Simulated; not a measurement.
# SbP (model cell, started as wurtzite): following an unstable mode, part 2 of 3

Which phase does SbP (model cell, started as wurtzite) fall into along its unstable mode, and how much energy does it gain?

DFT PBE, scalar-relativistic, plane waves, PAW.

So far. Step 4 (The mode frozen in, largest atomic shift 0.22 Å): The run ends at a pressure of -0.03 GPa, with forces up to 0.18 eV/Å. Step 5 (Energy along the mode, all amplitudes (two of the runs …): The lowest of the steps tried is at 0.22 Å, 1.13 meV/atom below the parent; the bottom of the well need not coincide with a step.

The structure was built from a prototype and need not be the compound's stable phase.

## (6) Relaxation from the frozen mode

Starting from the lowest point found, all atoms and the cell are let go, so that strain and other modes of the same symmetry can join in.

File input.yaml:

```yaml
crystal:
  lattice:
    - [-4.779579986, 3.2685e-06, 0.0]
    - [0.0, 0.0, -5.8717278375]
    - [-5.6613e-06, -8.2784753745, 0.0]
  atoms:
    - { symbol: Sb, position: [0.5186009063, 0.0330735997, 0.1666666667] }
    - { symbol: Sb, position: [-0.0186009063, 0.0330735997, 0.6666666667] }
    - { symbol: Sb, position: [1.0186009063, 0.5330735997, 0.3333333333] }
    - { symbol: Sb, position: [0.4813990937, 0.5330735997, 0.8333333333] }
    - { symbol: P, position: [0.5460291491, 0.5919264003, 0.1666666667] }
    - { symbol: P, position: [-0.0460291491, 0.5919264003, 0.6666666667] }
    - { symbol: P, position: [1.0460291491, 0.0919264003, 0.3333333333] }
    - { symbol: P, position: [0.4539708509, 0.0919264003, 0.8333333333] }
kpoints:
  mp_grid: { grid: [8, 6, 4] }
hamiltonian:
  xc: pbe
scf:
  occupations: { method: methfessel_paxton, width: 0.15 }
output:
  forces: true
  stress: true
  eigenvalues: true
relax:
  adjacent_minimum: "off"
  f_tol: 0.002
  max_steps: 120
  cell: { stress_tol: 0.03 }
```

Run with:

```
> dft run input.yaml --threads 4 --pin off --max-ram 7168MiB --backend cpu --events-out ev --progress --plain --runs-dir out
```

Numbers of over 12 decimals in the logs are rounded to 6 here.

Log:

```text
[...]
Crystal: 8 atoms, lattice volume = 232.330 Å³
Basis set: ecut = 420 eV, 4547 PW (Γ), exchange–correlation on 64×80×120 points (8 copies of the dense FFT grid, shifted against one another)
Bands: 48, of which v1, the nominal top of the filled ones, is band 40 counted from 1 (39 counted from 0)
Symmetry: 4 space group operations
[...]
k-points: 60 of 192 (time reversal used)
[...]
SCF iter   1: F=—  HF=-28958.635961 eV  |F-HF|=—  |Δ(HF+E_count)|=         —  Δρ=2.31e-3  dr2=1.51e-2  ethr=1.77e-3  ⟨swp⟩=8.7  Hψ=12573  notcnv=0
[...]
SCF iter   7: F=-28958.634233 eV  HF=-28958.634233 eV  |F-HF|=6.60e-9  |Δ(HF+E_count)|=   5.51e-8  S|Δr|=    0.00e0  Δρ=2.85e-6  dr2=2.15e-8  ethr=1.25e-10  ⟨swp⟩=12.2  Hψ=14237  notcnv=0
SCF 1 converged in 7 iterations: F = -28958.634233 eV  dr2 = 2.15e-8
[...]
relax step   1: F+E_penalty+E_count = -28958.63423300 eV  Δ(F+E_penalty+E_count) = +0.000e0 eV  max|allowed force component| = 1.623e-1 eV/Å  Δτ_max = 0.0000 Å  P = -0.032 GPa  Ω = 232.330 Å³  (7 SCF iters, dr2 threshold 1.00e-7 eV, accepted)
Crystal: 8 atoms, lattice volume = 227.749 Å³
Basis set: ecut = 420 eV, 4419 PW (Γ), exchange–correlation on 64×80×120 points (8 copies of the dense FFT grid, shifted against one another)
[...]
iter 1 solved again at ethr=4.96e-5 eV; its pass at ethr=3.10e-3 eV (dr2=3.97e-2 eV) is discarded
[...]
SCF iter   6: F=-28958.701292 eV  HF=-28958.701292 eV  |F-HF|=3.55e-8  |Δ(HF+E_count)|=   1.08e-6  S|Δr|=    0.00e0  Δρ=8.52e-6  dr2=2.40e-7  ethr=1.00e-9  ⟨swp⟩=10.4  Hψ=14733  notcnv=0
SCF 2 converged in 6 iterations: F = -28958.701292 eV  dr2 = 2.40e-7
[...]
relax step   2: F+E_penalty+E_count = -28958.70129190 eV  Δ(F+E_penalty+E_count) = -6.706e-2 eV  max|allowed force component| = 7.154e-2 eV/Å  Δτ_max = 0.1312 Å  P = -0.147 GPa  Ω = 227.749 Å³  energy of the carried Pulay correction = +7.206e-4 eV  (6 SCF iters, dr2 threshold 8.00e-7 eV, accepted)
Crystal: 8 atoms, lattice volume = 222.629 Å³
Basis set: ecut = 420 eV, 4313 PW (Γ), exchange–correlation on 64×80×120 points (8 copies of the dense FFT grid, shifted against one another)
[...]
SCF iter   6: F=-28958.835609 eV  HF=-28958.835609 eV  |F-HF|=3.83e-9  |Δ(HF+E_count)|=   6.73e-7  S|Δr|=    0.00e0  Δρ=1.20e-5  dr2=3.69e-7  ethr=1.00e-9  ⟨swp⟩=10.9  Hψ=15455  notcnv=0
SCF 3 converged in 6 iterations: F = -28958.835609 eV  dr2 = 3.69e-7
[...]
relax step   3: F+E_penalty+E_count = -28958.83560887 eV  Δ(F+E_penalty+E_count) = -1.343e-1 eV  max|allowed force component| = 1.622e-1 eV/Å  Δτ_max = 0.1952 Å  P = -0.733 GPa  Ω = 222.629 Å³  energy of the carried Pulay correction = +1.543e-3 eV  (6 SCF iters, dr2 threshold 8.00e-7 eV, accepted)
[... from here on, the SCF cycles and remarks between the steps are left out ...]
relax step   4: F+E_penalty+E_count = -28959.02457436 eV  Δ(F+E_penalty+E_count) = -1.890e-1 eV  max|allowed force component| = 2.455e-1 eV/Å  Δτ_max = 0.1951 Å  P = -1.535 GPa  Ω = 216.193 Å³  energy of the carried Pulay correction = +2.604e-3 eV  (7 SCF iters, dr2 threshold 8.00e-7 eV, accepted)
relax step   5: F+E_penalty+E_count = -28959.27481380 eV  Δ(F+E_penalty+E_count) = -2.502e-1 eV  max|allowed force component| = 3.054e-1 eV/Å  Δτ_max = 0.1952 Å  P = -1.994 GPa  Ω = 207.835 Å³  energy of the carried Pulay correction = +4.028e-3 eV  (6 SCF iters, dr2 threshold 8.00e-7 eV, accepted)
relax step   6: F+E_penalty+E_count = -28959.57870896 eV  Δ(F+E_penalty+E_count) = -3.039e-1 eV  max|allowed force component| = 2.981e-1 eV/Å  Δτ_max = 0.1970 Å  P = -1.880 GPa  Ω = 198.810 Å³  energy of the carried Pulay correction = +5.628e-3 eV  (6 SCF iters, dr2 threshold 8.00e-7 eV, accepted)
relax step   7: F+E_penalty+E_count = -28959.81974230 eV  Δ(F+E_penalty+E_count) = -2.410e-1 eV  max|allowed force component| = 1.319e-1 eV/Å  Δτ_max = 0.1996 Å  P = -0.921 GPa  Ω = 190.102 Å³  energy of the carried Pulay correction = +7.237e-3 eV  (6 SCF iters, dr2 threshold 8.00e-7 eV, accepted)
relax step   8: F+E_penalty+E_count = -28959.83085543 eV  Δ(F+E_penalty+E_count) = -1.111e-2 eV  max|allowed force component| = 7.314e-2 eV/Å  Δτ_max = 0.0766 Å  P = +1.441 GPa  Ω = 186.673 Å³  energy of the carried Pulay correction = +7.889e-3 eV  (6 SCF iters, dr2 threshold 8.00e-7 eV, accepted)
relax step   9: F+E_penalty+E_count = -28959.89112259 eV  Δ(F+E_penalty+E_count) = -6.027e-2 eV  max|allowed force component| = 5.399e-2 eV/Å  Δτ_max = 0.0338 Å  P = -0.247 GPa  Ω = 188.585 Å³  energy of the carried Pulay correction = +7.524e-3 eV  (5 SCF iters, dr2 threshold 8.00e-7 eV, accepted)
relax step  10: F+E_penalty+E_count = -28959.89471700 eV  Δ(F+E_penalty+E_count) = -3.594e-3 eV  max|allowed force component| = 1.174e-2 eV/Å  Δτ_max = 0.0170 Å  P = -0.033 GPa  Ω = 187.980 Å³  energy of the carried Pulay correction = +7.639e-3 eV  (5 SCF iters, dr2 threshold 3.93e-7 eV, accepted)
relax step  11: F+E_penalty+E_count = -28959.89594643 eV  Δ(F+E_penalty+E_count) = -1.229e-3 eV  max|allowed force component| = 7.873e-3 eV/Å  Δτ_max = 0.0165 Å  P = -0.028 GPa  Ω = 187.067 Å³  energy of the carried Pulay correction = +7.813e-3 eV  (6 SCF iters, dr2 threshold 1.32e-8 eV, accepted)
relax step  12: F+E_penalty+E_count = -28959.74732496 eV  Δ(F+E_penalty+E_count) = +1.486e-1 eV  max|allowed force component| = 3.058e-1 eV/Å  Δτ_max = 0.1955 Å  P = +3.939 GPa  Ω = 177.291 Å³  energy of the carried Pulay correction = +9.729e-3 eV  (8 SCF iters, dr2 threshold 5.33e-9 eV, rejected (line search))
relax step  13: F+E_penalty+E_count = -28959.89902227 eV  Δ(F+E_penalty+E_count) = -3.076e-3 eV  max|allowed force component| = 5.338e-3 eV/Å  Δτ_max = 0.0513 Å  P = -0.026 GPa  Ω = 185.590 Å³  energy of the carried Pulay correction = +8.097e-3 eV  (11 SCF iters, accepted)
relax step  14: F+E_penalty+E_count = -28959.89191224 eV  Δ(F+E_penalty+E_count) = +7.110e-3 eV  max|allowed force component| = 2.958e-2 eV/Å  Δτ_max = 0.0975 Å  P = +0.835 GPa  Ω = 182.994 Å³  energy of the carried Pulay correction = +8.600e-3 eV  (7 SCF iters, dr2 threshold 3.45e-8 eV, rejected (line search))
relax step  15: F+E_penalty+E_count = -28959.89959371 eV  Δ(F+E_penalty+E_count) = -5.714e-4 eV  max|allowed force component| = 2.505e-3 eV/Å  Δτ_max = 0.0297 Å  P = -0.000 GPa  Ω = 185.114 Å³  energy of the carried Pulay correction = +8.189e-3 eV  (9 SCF iters, accepted)
relax step  16: F+E_penalty+E_count = -28959.89960524 eV  Δ(F+E_penalty+E_count) = -1.153e-5 eV  max|allowed force component| = 1.360e-3 eV/Å  Δτ_max = 0.0029 Å  P = -0.002 GPa  Ω = 185.137 Å³  energy of the carried Pulay correction = +8.184e-3 eV  (6 SCF iters, dr2 threshold 3.92e-10 eV, accepted)
Basis set: ecut = 420 eV, 3629 PW (Γ), exchange–correlation on 54×80×108 points (8 copies of the dense FFT grid, shifted against one another)
[...]
SCF iter   6: F=-28959.894447 eV  HF=-28959.894447 eV  |F-HF|=7.28e-12  |Δ(HF+E_count)|=  6.91e-11  S|Δr|=    0.00e0  Δρ=6.76e-8  dr2=9.87e-12  ethr=1.00e-12  ⟨swp⟩=9.6  Hψ=16049  notcnv=0
SCF 17 converged in 6 iterations: F = -28959.894447 eV  dr2 = 9.87e-12
relax step  17: F+E_penalty+E_count = -28959.89444711 eV  Δ(F+E_penalty+E_count) = +5.158e-3 eV  max|allowed force component| = 1.218e-3 eV/Å  Δτ_max = 0.0000 Å  P = -0.014 GPa  Ω = 185.137 Å³  stress off target by 2.60e-2 GPa  SCF on the basis re-selected at this cell (its energy is not comparable with the rows above)  (6 SCF iters)
basis re-selected at this cell: Δ(F+E_penalty+E_count) = +5.158e-3 eV, ΔP = -0.012 GPa vs the last step (what re-selecting the basis moved, of the pressure what is left beyond the Pulay correction that the steps carried, after the strain that the cell walked since its last selection, with what the two solves' SCF thresholds leave and, on support functions, any second-order correction that the steps lacked; it is no measure of the basis error at this ecutwfc). The dense FFT grid was sized anew with the basis: this SCF ran on 27×40×54 points, the steps before it on 32×40×60, so part of this shift can come from that change (see relax.cell in the input reference). [rest of the remark cut]
SCF converged after 6 iterations
[...]
Free energy (F): -28959.894447 eV
[...]
Internal energy: -28959.894007 eV  (E = F + TS)
E sigma→0 (E₀):  -28959.894337 eV
Entropy (-TS):   -0.000440 eV (-0.055 meV/atom)
Fermi energy:    9.955595 eV
[...]
--- Forces (eV/Å), atoms counted from 1 ---
  atom   1  Sb    -0.00037011    -0.00021687     0.00121810
  atom   2  Sb     0.00037011    -0.00021687     0.00121810
  atom   3  Sb    -0.00037011     0.00021687     0.00121810
  atom   4  Sb     0.00037011     0.00021687     0.00121810
  atom   5  P      0.00040543     0.00012489    -0.00121800
  atom   6  P     -0.00040543     0.00012489    -0.00121800
  atom   7  P      0.00040543    -0.00012489    -0.00121800
  atom   8  P     -0.00040543    -0.00012489    -0.00121800
  max |Σ_I F_I| component: 3.95e-7 eV/Å
--- Stress (GPa, compression-positive) ---
       -0.026049       0.000000      -0.000000
        0.000000      -0.001418       0.000000
       -0.000000       0.000000      -0.014913
  P = ⅓ Tr σ = -0.0141 GPa (-0.141 kbar)
--- Band table (eV; the first three rows and the last of 60) ---
  k-point 0: bands = [... 36 lower, 7.9149, 8.1195, 9.0482, 9.1241, 10.4299, 10.6532, 11.4664, 11.5085, ... 4 higher]
  k-point 1: bands = [... 36 lower, 8.0531, 8.4932, 8.7610, 10.0253, 10.2275, 10.4789, 11.7370, 12.3023, ... 4 higher]
  k-point 2: bands = [... 36 lower, 8.4311, 8.4311, 9.4595, 9.4595, 11.0245, 11.0245, 11.4734, 11.4734, ... 4 higher]
  k-point 59: bands = [... 36 lower, 8.6128, 8.6128, 8.6128, 8.6128, 10.6086, 10.6086, 10.6090, 10.6090, ... 4 higher]
--- Relaxed structure (16 steps of the walk, 14 accepted, 1 SCFs on fresh bases) ---
  F+E_penalty+E_count = -28959.89444711 eV   max|allowed force component| = 1.218e-3 eV/Å   (the final SCF, on the basis selected at the relaxed cell)
  cell:  # Å, volume = 185.1374 Å³
    - [-4.010026, 2.7422652472376883e-6, 0]
    - [0, 1.656423357348373e-17, -5.754527]
    - [-5.4865548455081695e-6, -8.023012, 2.335370499627435e-17]
  atoms:
    - { symbol: Sb, position: [0.749981, 0.037245, 0.127538] }
    - { symbol: Sb, position: [-0.249981, 0.037245, 0.627538] }
    - { symbol: Sb, position: [1.249981, 0.537245, 0.372462] }
    - { symbol: Sb, position: [0.250019, 0.537245, 0.872462] }
    - { symbol: P, position: [0.750015, 0.587755, 0.126217] }
    - { symbol: P, position: [-0.250015, 0.587755, 0.626217] }
    - { symbol: P, position: [1.250015, 0.087755, 0.373783] }
    - { symbol: P, position: [0.249985, 0.087755, 0.873783] }
```

Wall time 5.5 min (4 threads of Arm Neoverse V2, shared host); peak memory 0.86 GiB; 21 min of CPU time.

The steps of the relaxation:

```csv
step,energy less that of the first step (eV),largest force component (eV/Å),pressure (GPa),volume (Å³)
1,0.0000,0.1623,-0.03,232.33
2,-0.0671,0.0715,-0.15,227.75
3,-0.2014,0.1622,-0.73,222.63
4,-0.3903,0.2455,-1.53,216.19
5,-0.6406,0.3054,-1.99,207.84
6,-0.9445,0.2981,-1.88,198.81
7,-1.1855,0.1319,-0.92,190.10
8,-1.1966,0.0731,1.44,186.67
9,-1.2569,0.0540,-0.25,188.58
10,-1.2605,0.0117,-0.03,187.98
11,-1.2617,0.0079,-0.03,187.07
12,-1.1131,0.3058,3.94,177.29
13,-1.2648,0.0053,-0.03,185.59
14,-1.2577,0.0296,0.84,182.99
15,-1.2654,0.0025,0.00,185.11
16,-1.2654,0.0014,0.00,185.14
17*,-1.2602,0.0012,-0.01,185.14
```

Relaxation steps marked * repeat the geometry before them on a plane-wave basis chosen anew for their cell, so energy and pressure can jump there. Relaxation steps 12, 14 were tried and not accepted.

Forces are held to the 4 operations that the run works with; a distortion that breaks them can't arise in this run.

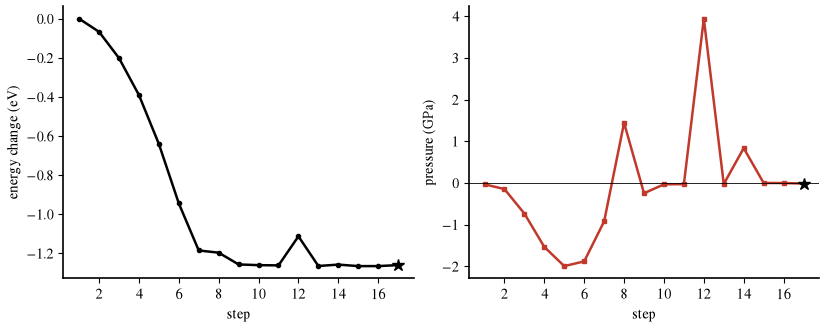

Energy and pressure along the relaxation. Stars mark steps on a basis chosen anew.

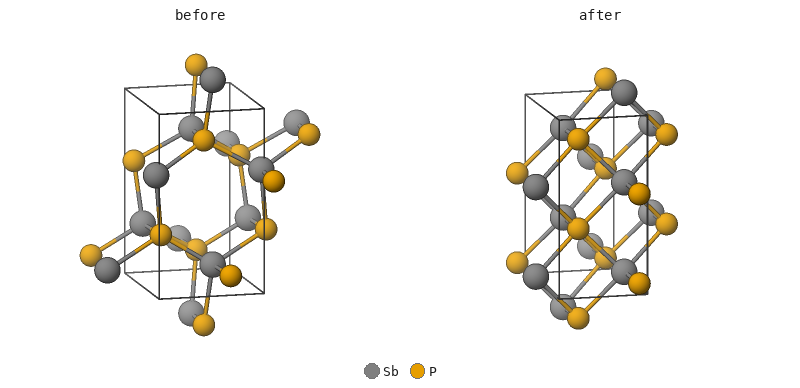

The structure before and after the relaxation, drawn at the same scale.

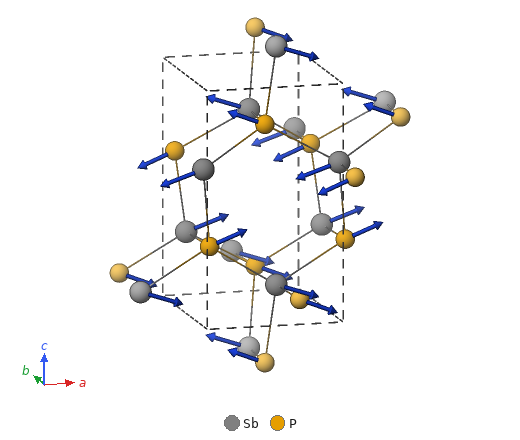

Displacements in the relaxation, exaggerated, measured against the changing cell; the longest in the cell stands for 0.98 Å. Some periodic images of atoms are drawn too.

```csv
cell as run,before,after,change
a (Å),4.780,4.010,-16.1 %
b (Å),5.872,5.755,-2.0 %
c (Å),8.278,8.023,-3.1 %
volume (Å³/atom),29.04,23.14,-20.3 %
```

The atoms that moved most (Å, as changes of fractional coordinates times the final cell):

```csv
atom,dx,dy,dz,length
Sb2,0.928,0.314,-0.024,0.980
Sb3,-0.928,-0.314,-0.024,0.980
Sb1,-0.928,0.314,-0.024,0.980
Sb4,0.928,-0.314,-0.024,0.980
P6,0.818,0.325,0.024,0.880
P7,-0.818,-0.325,0.024,0.880
P5,-0.818,0.325,0.024,0.880
P8,0.818,-0.325,0.024,0.880
```

This step gave:

```
pressure        : -0.01413 GPa
volume per atom : 23.14 Å³
```

The distorted start has space group Pna2_1; the relaxation ends in Pmn2_1.

(Continued in part 3 of 3.)

[Logs are printed without paths, hosts, clocks, repeated set-up lines and the standing remarks that a program may print on its own settings, such as how far it seeks lower states.]

[Hosts, paths, dates, database ids (printed as entryN), source tags and the programs' standing remarks are cut or masked in the printed files.]
